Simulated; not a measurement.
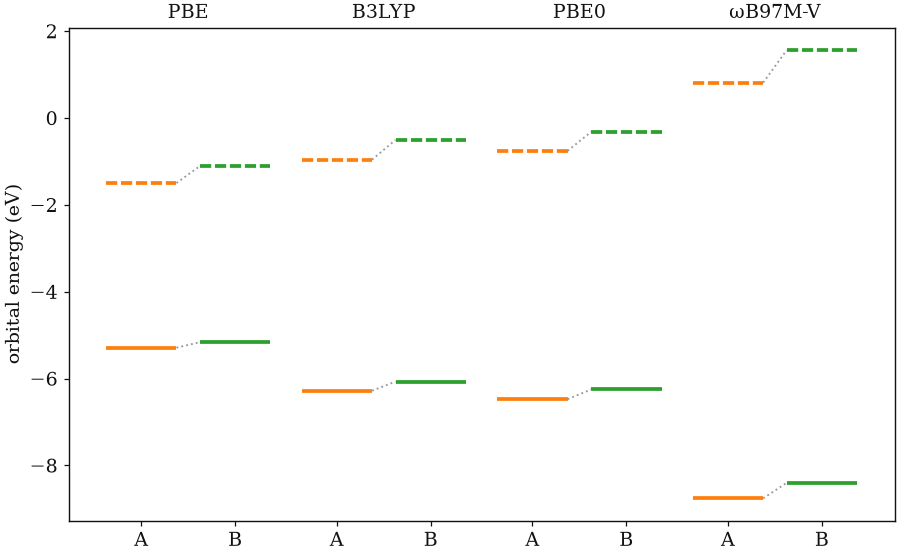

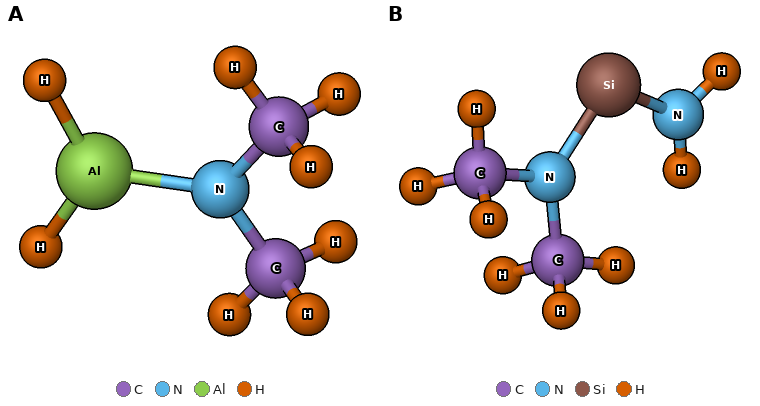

One change: A, C₂H₈AlN (SMILES C[N](C)[AlH2]), becomes B, C₂H₈N₂Si (SMILES CN(C)[Si]N). AlH₂ on N is replaced by SiNH₂ (bound through Si). HOMO (solid) and LUMO (dashed) computed in def2-TZVPP at PBE0-D4/def2-TZVP geometries, both minima by their frequencies, gas phase. Empty levels above zero depend strongly on the basis.

What does the change do to HOMO and LUMO?

Answer. PBE: the HOMO rises by 0.13 eV, the LUMO rises by 0.39 eV, and the separation goes from 3.79 to 4.06 eV. B3LYP: the HOMO rises by 0.21 eV, the LUMO rises by 0.46 eV, and the separation goes from 5.32 to 5.57 eV. PBE0: the HOMO rises by 0.22 eV, the LUMO rises by 0.44 eV, and the separation goes from 5.72 to 5.93 eV. ωB97M-V: the HOMO rises by 0.36 eV, the LUMO rises by 0.75 eV, and the separation goes from 9.57 to 9.96 eV.

Do the functionals agree on the effect?

Answer. They agree on the direction for both levels; the HOMO shift lies between 0.13 and 0.36 eV and the LUMO shift between 0.39 and 0.75 eV, while the separations themselves differ by up to 5.9 eV between functionals.

Note: one conformer of each flexible molecule.
